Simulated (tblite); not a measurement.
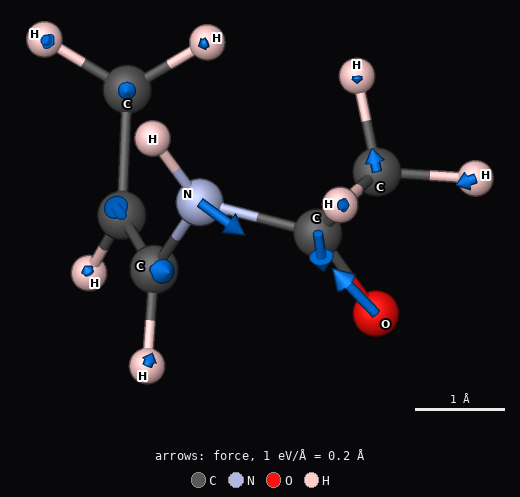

Starting geometry of C₅H₈NO (multiplicity 2) with the computed forces as blue arrows. The picture is a ball-and-stick view, seen from a free direction.

Theory: GFN2-xTB geometry optimisation, gas phase (tblite 0.8.0). 

What follows when this structure is relaxed?

Answer. It isn't relaxed: the largest force vector, on the O atom, is 3.81 eV/Å. The final displacements have little in common with the starting forces (cosine between the two patterns 0.21). The largest move after the best rigid fit is that of an H atom, 1.29 Å. By element the largest moves are H 1.29 Å, O 0.94 Å, N 0.62 Å, C 0.62 Å. Some distances before and after: C–N 1.461 → 1.367 Å, C–C 1.453 → 1.363 Å, C–C 1.305 → 1.390 Å, C–N 1.439 → 1.374 Å. Among the angles between lasting bonds that change: C–N–C 114.7° → 124.3°, N–C–C 121.0° → 112.9°, C–C–O 117.1° → 124.7°. Among other motions, groups turn about C–N by about 60°. Over 141 geometry steps the energy falls by 1.739 eV.

Time and hardware: the GFN2-xTB geometry optimisation behind this (15 atoms in its input) took 1 s of wall time on one thread of Arm Neoverse N1, with a peak memory of 0.18 GiB. The host was shared with other jobs, which can slow a run.
